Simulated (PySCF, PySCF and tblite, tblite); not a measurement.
# C₃H₄N₂OSe: a path driven as rotation about a bond, and NMR exchange

How fast is rotation about a bond in C₃H₄N₂OSe (`Nc1cn[se]c1O`), and when do the exchanging lines merge?

Programs: PySCF 2.14.0 with density-fitted response routines of our own, and tblite 0.8.0. All values are computed, except where a source is named. Atoms count from 0 throughout.

## (1) The starting structure

11 atoms, charge 0, multiplicity 1; geometry from: force field or distance geometry start.

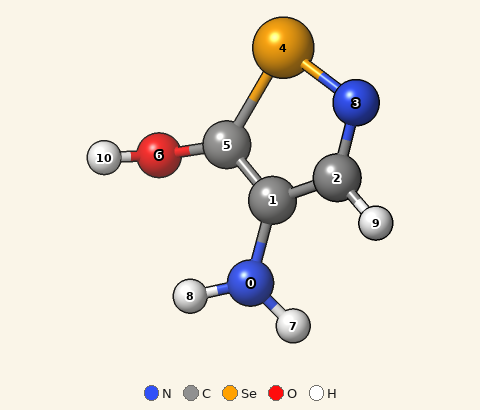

The starting geometry (nitrogen blue, carbon grey, selenium orange, oxygen red, hydrogen white), atoms numbered.

## (2) GFN2-xTB relaxation, start minimum

The job: settings as JSON, then the geometry in Å.

```
{"job": {"xc": "GFN2-xTB", "basis": "xTB", "kind": "relax"}, "charge": 0, "multiplicity": 1}
N     -1.243100    -0.925400    -0.019100
C      0.059700    -0.269400    -0.014000
C      1.184300    -0.947900     0.302700
N      2.351300    -0.336000     0.298300
Se     2.076000     1.369400    -0.132000
C      0.143800     1.051300    -0.313800
O     -0.872000     1.915100    -0.652500
H     -1.333900    -1.902300    -0.338200
H     -2.064100    -0.360900     0.306700
H      1.133300    -2.046900     0.562800
H     -1.429900     2.455700    -0.026800
```

Run with:

```console
OMP_NUM_THREADS=1 python ens_run.py task.json out
```

The driver reads the study from task.json and runs its stages one after another.

The log of the run:

```text
step      E/eV     max force
  0    -584.52603    5.679
  1    -584.91354    1.812
  2    -585.01028    1.010
  3    -585.11209    0.843
  4    -585.16381    0.801
  5    -585.21245    0.523
  6    -585.23295    0.588
  7    -585.26111    0.482
  8    -585.28093    0.556
  9    -585.30423    0.601
 10    -585.32609    0.499
 11    -585.34721    0.389
 12    -585.36192    0.348
 13    -585.37146    0.275
 14    -585.37883    0.374
 15    -585.38488    0.508
 16    -585.39235    0.275
 17    -585.40197    0.240
 18    -585.40967    0.240
 19    -585.41764    0.268
 20    -585.42480    0.239
 21    -585.43077    0.176
 22    -585.43482    0.176
 23    -585.43801    0.204
 24    -585.44053    0.136
 25    -585.44197    0.132
 26    -585.44332    0.112
 27    -585.44502    0.153
 28    -585.44786    0.182
 29    -585.45015    0.125
 30    -585.45152    0.102
 31    -585.45226    0.090
 32    -585.45313    0.094
 33    -585.45439    0.105
 34    -585.45608    0.123
 35    -585.45762    0.108
 36    -585.45900    0.105
 37    -585.46011    0.113
 38    -585.46138    0.094
 39    -585.46244    0.111
 40    -585.46370    0.106
 41    -585.46527    0.154
 42    -585.46749    0.173
 43    -585.46878    0.242
 44    -585.47062    0.128
 45    -585.47174    0.116
 46    -585.47556    0.213
 47    -585.47717    0.135
 48    -585.47976    0.160
 49    -585.48179    0.116
 50    -585.48356    0.175
 51    -585.48621    0.154
 52    -585.48697    0.394
 53    -585.49026    0.115
 54    -585.49241    0.128
 55    -585.49749    0.176
 56    -585.50126    0.192
 57    -585.50419    0.086
 58    -585.50415    0.467
 59    -585.50615    0.090
 60    -585.50657    0.092
 61    -585.50781    0.150
 62    -585.50813    0.089
 63    -585.50851    0.058
 64    -585.50881    0.048
 65    -585.50924    0.043
 66    -585.50965    0.050
 67    -585.51003    0.060
 68    -585.51035    0.086
 69    -585.51066    0.059
 70    -585.51091    0.132
 71    -585.51121    0.037
 72    -585.51146    0.031
 73    -585.51158    0.027
 74    -585.51162    0.021
 75    -585.51166    0.018
 76    -585.51169    0.018
 77    -585.51171    0.010
 78    -585.51173    0.009
 79    -585.51174    0.008
 80    -585.51175    0.012
 81    -585.51177    0.017
 82    -585.51179    0.018
 83    -585.51182    0.013
 84    -585.51185    0.011
 85    -585.51188    0.010
 86    -585.51189    0.008
 87    -585.51190    0.005
 88    -585.51190    0.002
```

Relaxing gained 0.986 eV and moved the atoms by 0.36 Å on average (rms).

## (3) Relaxed scan, rotation

The job: settings as JSON, then the geometry in Å.

```
{"job": {"xc": "GFN2-xTB", "basis": "xTB", "coordinate": [["t", [2, 1, 0, 7], 0.25], ["t", [2, 1, 0, 8], 0.25], ["t", [5, 1, 0, 7], 0.25], ["t", [5, 1, 0, 8], 0.25]], "kind": "drive"}, "charge": 0, "multiplicity": 1}
N     -1.308805    -1.032356     0.173037
C     -0.100323    -0.356224     0.079790
C      1.169906    -0.963217     0.243515
N      2.245381    -0.230927     0.216169
Se     1.831763     1.487841    -0.026879
C      0.023014     1.004909    -0.096637
O     -1.034107     1.840940    -0.290809
H     -1.286521    -1.978313    -0.177662
H     -2.089635    -0.498200    -0.179943
H      1.290616    -2.025256     0.392517
H     -0.735866     2.753473    -0.359062
```

The log of the run:

```text
point  coordinate     E/eV
  0      6.100     -585.49598
  1     20.900     -585.45410
  2     35.800     -585.39012
  3     50.800     -585.32164
  4     65.900     -585.26043
  5     81.200     -585.22367
  6     96.500     -585.22137
  7    111.800     -585.25360
  8    126.900     -585.31170
  9    142.000     -585.38173
 10    156.900     -585.44634
 11    171.700     -585.49182
```

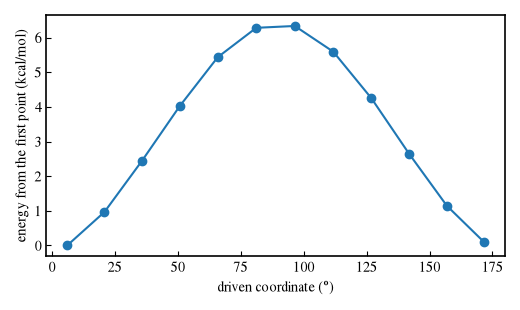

Energy along the scan.

## (4) Nudged elastic band, leg 1

Changed since step 3:

```diff
@@ -1,2 +1,2 @@
-{"job": {"xc": "GFN2-xTB", "basis": "xTB", "coordinate": [["t", [2, 1, 0, 7], 0.25], ["t", [2, 1, 0, 8], 0.25], ["t", [5, 1, 0, 7], 0.25], ["t", [5, 1, 0, 8], 0.25]], "kind": "drive"}, "charge": 0, "multiplicity": 1}
+{"job": {"xc": "GFN2-xTB", "basis": "xTB", "kind": "neb"}, "charge": 0, "multiplicity": 1}
 N     -1.308805    -1.032356     0.173037
```

The log of the run:

```text
image   E - E0 / eV
  0       0.0000
  1       0.0689
  2       0.2129
  3       0.2940
  4       0.2040
  5       0.0628
  6       0.0000
```

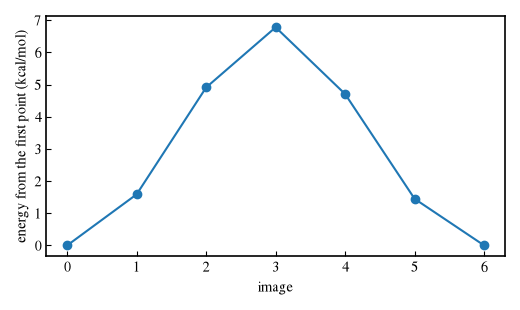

Energy along the band.

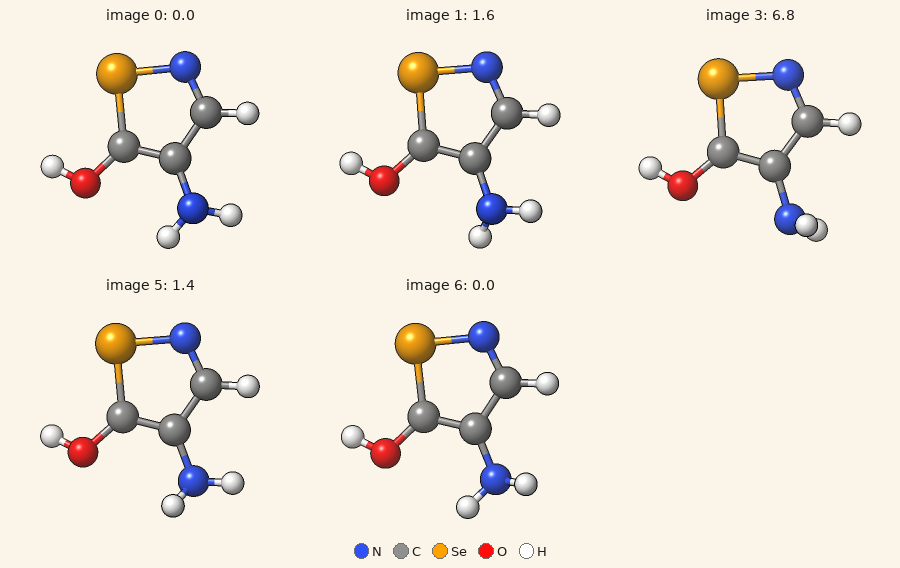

Images along the band, with energies in kcal/mol.

## (5) Saddle search, leg 1

The job: settings as JSON, then the geometry in Å.

```
{"job": {"xc": "GFN2-xTB", "basis": "xTB", "kind": "saddle"}, "charge": 0, "multiplicity": 1}
N     -1.427699    -0.899830    -0.040625
C     -0.148620    -0.293569     0.006716
C      1.105718    -0.954997     0.072441
N      2.205003    -0.263520     0.093976
Se     1.838246     1.489275     0.047735
C      0.012172     1.074716    -0.023129
O     -0.991212     1.963977    -0.072713
H     -1.609285    -1.451143     0.790600
H     -1.516927    -1.501694    -0.851851
H      1.194742    -2.031803     0.101509
H     -0.662139     2.868589    -0.124660
```

The log of the run:

```text
step      E/eV     max force
  0    -585.21787   0.0471
  1    -585.21837   0.0439
  2    -585.21839   0.0068
  3    -585.21839   0.0010
lowest wavenumbers (cm-1): -278.0 159.1 236.0 245.6 294.2 328.7
```

Point group Cs; 1 imaginary mode, 278i cm⁻¹, carried by H8, H7. Steps downhill from it reached both ends.

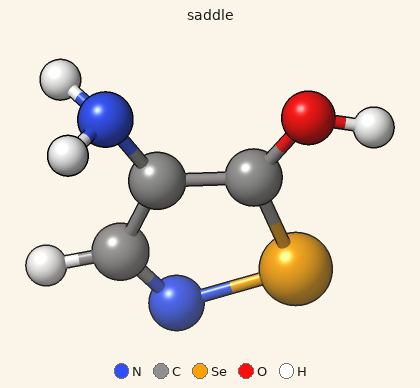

The saddle point.

## (6) Saddle search, other pyramid

The job: settings as JSON, then the geometry in Å.

```
{"job": {"xc": "GFN2-xTB", "basis": "xTB", "kind": "saddle"}, "charge": 0, "multiplicity": 1}
N     -1.428768    -0.903553    -0.038966
C     -0.151033    -0.292148     0.000958
C      1.102477    -0.953793     0.072868
N      2.202216    -0.263082     0.102949
Se     1.837116     1.489302     0.041534
C      0.010567     1.075821    -0.027422
O     -0.989265     1.969068    -0.093813
H     -1.924472    -0.662656    -0.890558
H     -1.996242    -0.620049     0.752590
H      1.190804    -2.030153     0.104699
H     -0.655916     2.873511    -0.103545
```

The log of the run:

```text
step      E/eV     max force
  0    -585.28780   0.6145
  1    -585.31010   0.0187
  2    -585.31011   0.0010
lowest wavenumbers (cm-1): -287.9 164.5 238.0 273.0 291.0 331.1
```

Point group Cs; 1 imaginary mode, 288i cm⁻¹, carried by H8, H7. Steps downhill from it reached both ends.

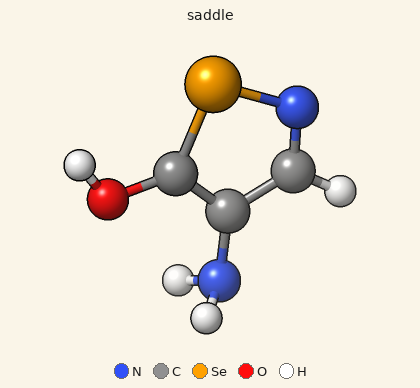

The saddle point.

## (7) Shieldings, start: CAM-B3LYP/pcSseg-1

The job: settings as JSON, then the geometry in Å.

```
{"job": {"kind": "nmr", "xc": "CAM-B3LYP", "basis": "pcSseg-1", "pop": false}, "charge": 0, "multiplicity": 1}
N     -1.308805    -1.032356     0.173037
C     -0.100323    -0.356224     0.079790
C      1.169906    -0.963217     0.243515
N      2.245381    -0.230927     0.216169
Se     1.831763     1.487841    -0.026879
C      0.023014     1.004909    -0.096637
O     -1.034107     1.840940    -0.290809
H     -1.286521    -1.978313    -0.177662
H     -2.089635    -0.498200    -0.179943
H      1.290616    -2.025256     0.392517
H     -0.735866     2.753473    -0.359062
```

The log of the run:

```text
coarse grid: 48184 points
cycle   1  E = -2702.5644367968  dE =  5.445e-01  |g| = 9.685e-01  |ddm| = 3.548e+00
cycle   2  E = -2702.5103033969  dE =  5.413e-02  |g| = 9.979e-01  |ddm| = 1.267e+00
cycle   3  E = -2702.6601884306  dE = -1.499e-01  |g| = 2.263e-01  |ddm| = 8.474e-01
cycle   4  E = -2702.6696531374  dE = -9.465e-03  |g| = 9.447e-02  |ddm| = 2.257e-01
cycle   5  E = -2702.6714476242  dE = -1.794e-03  |g| = 1.855e-02  |ddm| = 9.166e-02
cycle   6  E = -2702.6715214856  dE = -7.386e-05  |g| = 6.037e-03  |ddm| = 1.881e-02
cycle   7  E = -2702.6715301938  dE = -8.708e-06  |g| = 1.854e-03  |ddm| = 8.055e-03
final grid: 101384 points
cycle   8  E = -2702.6715139522  dE = -8.204e-07  |g| = 2.105e-03  |ddm| = 5.097e-03
cycle   9  E = -2702.6715127405  dE =  1.212e-06  |g| = 3.355e-03  |ddm| = 4.882e-03
cycle  10  E = -2702.6715152440  dE = -2.503e-06  |g| = 3.860e-04  |ddm| = 2.916e-03
cycle  11  E = -2702.6715152864  dE = -4.245e-08  |g| = 1.899e-04  |ddm| = 4.418e-04
cycle  12  E = -2702.6715153113  dE = -2.487e-08  |g| = 4.022e-05  |ddm| = 6.196e-04
cycle  13  E = -2702.6715153118  dE = -4.839e-10  |g| = 1.299e-05  |ddm| = 6.613e-05
converged SCF energy = -2702.6715153118

GIAO shielding tensors (ppm)
atom      isotropic    diamagn.    paramagn.     s11        s22        s33       span
  0 N      217.478     316.104     -98.626    186.454    215.702    250.279     63.825
  1 C       51.381     251.636    -200.255    -11.091     39.500    125.734    136.825
  2 C       21.290     247.368    -226.079    -60.183     19.384    104.668    164.851
  3 N      -70.250     329.312    -399.562   -283.433   -127.892    200.576    484.010
  4 Se     807.885    2997.935   -2190.050    131.734    968.661   1323.259   1191.525
  5 C        6.261     252.264    -246.003    -58.063     -3.264     80.112    138.175
  6 O      230.546     387.144    -156.599    160.884    240.433    290.320    129.436
  7 H       28.877      30.876      -2.000     21.676     26.740     38.213     16.537
  8 H       28.710      31.628      -2.918     20.701     29.216     36.212     15.511
  9 H       23.692      28.902      -5.210     20.360     24.396     26.319      5.959
 10 H       27.032      30.601      -3.568     17.955     26.863     36.278     18.323
```

Run time: 71 s. Hardware: 1 thread of Intel Xeon at 2.50GHz, shared host; peak memory 0.86 GiB.

Key values: HOMO -6.98 eV, LUMO 0.34 eV; dipole 2.72 D.

## (8) Shieldings: CAM-B3LYP/pcSseg-1

The job: settings as JSON, then the geometry in Å.

```
{"job": {"kind": "nmr", "xc": "CAM-B3LYP", "basis": "pcSseg-1", "pop": false}, "charge": 0, "multiplicity": 1}
N     -1.404588    -0.936456    -0.037021
C     -0.158032    -0.266569     0.000016
C      1.081489    -0.947201     0.071790
N      2.188310    -0.269130     0.102512
Se     1.856109     1.491049     0.042335
C      0.027214     1.099346    -0.027340
O     -0.984598     1.994463    -0.094734
H     -1.914025    -0.700434    -0.883559
H     -1.985275    -0.658087     0.748582
H      1.142333    -2.022733     0.102354
H     -0.651454     2.898020    -0.103641
```

The log of the run:

```text
coarse grid: 48184 points
cycle   1  E = -2702.5586331289  dE =  5.149e-01  |g| = 9.786e-01  |ddm| = 3.522e+00
cycle   2  E = -2702.5013113627  dE =  5.732e-02  |g| = 1.014e+00  |ddm| = 1.364e+00
cycle   3  E = -2702.6598783218  dE = -1.586e-01  |g| = 2.217e-01  |ddm| = 8.891e-01
cycle   4  E = -2702.6689716814  dE = -9.093e-03  |g| = 9.121e-02  |ddm| = 2.185e-01
cycle   5  E = -2702.6706208825  dE = -1.649e-03  |g| = 1.866e-02  |ddm| = 8.861e-02
cycle   6  E = -2702.6706963582  dE = -7.548e-05  |g| = 5.827e-03  |ddm| = 1.883e-02
cycle   7  E = -2702.6707038265  dE = -7.468e-06  |g| = 1.491e-03  |ddm| = 7.326e-03
final grid: 101384 points
cycle   8  E = -2702.6707003543  dE = -7.414e-07  |g| = 1.596e-03  |ddm| = 4.005e-03
cycle   9  E = -2702.6706998858  dE =  4.685e-07  |g| = 2.347e-03  |ddm| = 3.535e-03
cycle  10  E = -2702.6707010913  dE = -1.206e-06  |g| = 3.045e-04  |ddm| = 2.082e-03
cycle  11  E = -2702.6707011184  dE = -2.706e-08  |g| = 1.369e-04  |ddm| = 3.299e-04
cycle  12  E = -2702.6707011324  dE = -1.401e-08  |g| = 3.284e-05  |ddm| = 4.403e-04
cycle  13  E = -2702.6707011327  dE = -3.083e-10  |g| = 1.048e-05  |ddm| = 4.844e-05
converged SCF energy = -2702.6707011327

GIAO shielding tensors (ppm)
atom      isotropic    diamagn.    paramagn.     s11        s22        s33       span
  0 N      243.095     314.204     -71.109    188.924    255.674    284.686     95.762
  1 C       54.428     250.900    -196.472     -3.541     56.341    110.485    114.025
  2 C        9.485     245.903    -236.418    -76.112      3.731    100.835    176.946
  3 N      -63.038     328.576    -391.614   -283.384   -102.463    196.732    480.117
  4 Se     811.174    2998.274   -2187.100    204.091    980.188   1249.244   1045.153
  5 C      -16.609     254.359    -270.969   -107.635    -24.872     82.679    190.314
  6 O      205.559     386.872    -181.312    114.420    215.652    286.607    172.187
  7 H       29.762      30.710      -0.948     22.915     26.556     39.815     16.900
  8 H       29.762      30.710      -0.948     22.915     26.556     39.815     16.900
  9 H       23.339      28.445      -5.106     20.464     24.309     25.243      4.779
 10 H       26.357      30.468      -4.111     17.881     26.515     34.676     16.795
```

Wall time 80 s (1 thread of Intel Xeon at 2.50GHz, shared host); peak memory 0.87 GiB.

This run: HOMO -8.11 eV, LUMO 0.21 eV; dipole 3.71 D.

The fields below are evaluated on a grid from the run's orbitals.

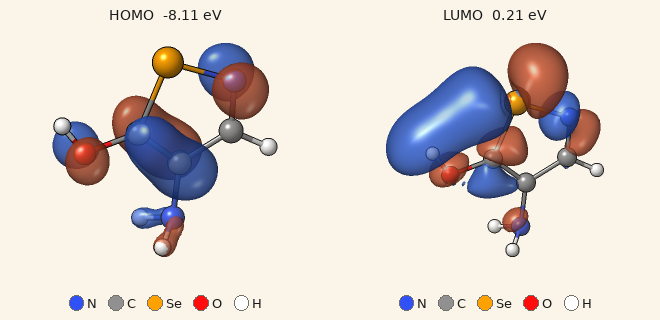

CAM-B3LYP/pcSseg-1 orbitals near the gap, drawn at the value that encloses 70 % of each; the two colours are the two signs.

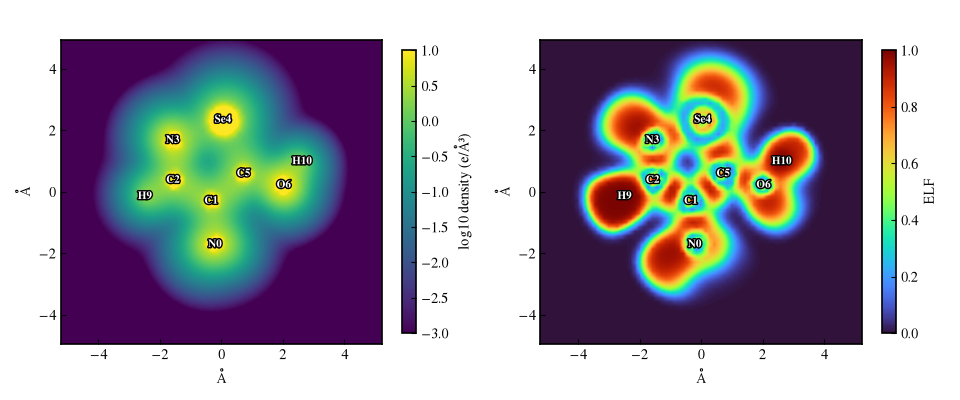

Density (left) and ELF (right) in a plane through or near 9 of the atoms.

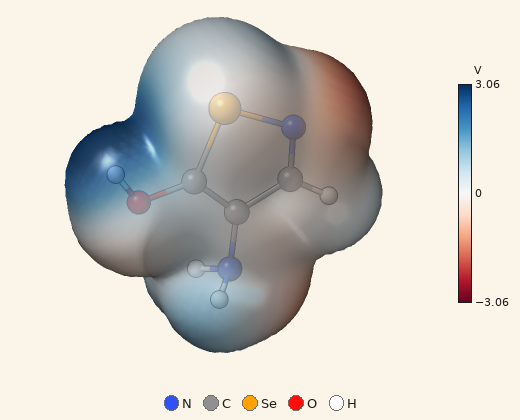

Electrostatic potential on the surface of density 0.002 e/bohr³; red is low, blue high. It runs from -1.76 V near N3 to 3.06 V near H10.

## (9) Single-point energy, saddle of leg 1: CAM-B3LYP/pcSseg-1

The job: settings as JSON, then the geometry in Å.

```
{"job": {"kind": "sp", "xc": "CAM-B3LYP", "basis": "pcSseg-1", "pop": false}, "charge": 0, "multiplicity": 1}
N     -1.428768    -0.903553    -0.038966
C     -0.151033    -0.292148     0.000958
C      1.102477    -0.953793     0.072868
N      2.202216    -0.263082     0.102949
Se     1.837116     1.489302     0.041534
C      0.010567     1.075821    -0.027422
O     -0.989265     1.969068    -0.093813
H     -1.594951    -1.461167     0.791944
H     -1.523246    -1.503805    -0.851206
H      1.190804    -2.030153     0.104699
H     -0.655916     2.873511    -0.103545
```

The log of the run:

```text
coarse grid: 48184 points
cycle   1  E = -2702.5566382495  dE =  5.241e-01  |g| = 9.789e-01  |ddm| = 3.540e+00
cycle   2  E = -2702.5099510855  dE =  4.669e-02  |g| = 9.951e-01  |ddm| = 1.487e+00
cycle   3  E = -2702.6585442911  dE = -1.486e-01  |g| = 2.110e-01  |ddm| = 8.958e-01
cycle   4  E = -2702.6663374309  dE = -7.793e-03  |g| = 8.502e-02  |ddm| = 1.994e-01
cycle   5  E = -2702.6677591406  dE = -1.422e-03  |g| = 1.947e-02  |ddm| = 8.584e-02
cycle   6  E = -2702.6678382997  dE = -7.916e-05  |g| = 5.808e-03  |ddm| = 1.889e-02
cycle   7  E = -2702.6678453518  dE = -7.052e-06  |g| = 1.653e-03  |ddm| = 7.200e-03
final grid: 101384 points
cycle   8  E = -2702.6678286616  dE = -5.464e-07  |g| = 1.923e-03  |ddm| = 4.102e-03
cycle   9  E = -2702.6678281573  dE =  5.043e-07  |g| = 2.609e-03  |ddm| = 3.982e-03
cycle  10  E = -2702.6678295827  dE = -1.425e-06  |g| = 2.691e-04  |ddm| = 2.247e-03
cycle  11  E = -2702.6678296048  dE = -2.217e-08  |g| = 1.431e-04  |ddm| = 3.188e-04
cycle  12  E = -2702.6678296164  dE = -1.156e-08  |g| = 5.226e-05  |ddm| = 3.628e-04
cycle  13  E = -2702.6678296173  dE = -8.968e-10  |g| = 1.585e-05  |ddm| = 8.096e-05
converged SCF energy = -2702.6678296173
```

Run time: 28 s. Hardware: 1 thread of Intel Xeon at 2.50GHz, shared host; peak memory 0.7 GiB.

Key values: HOMO -8.04 eV, LUMO 0.27 eV; dipole 1.26 D.

(Continued in part 2 of 2.)
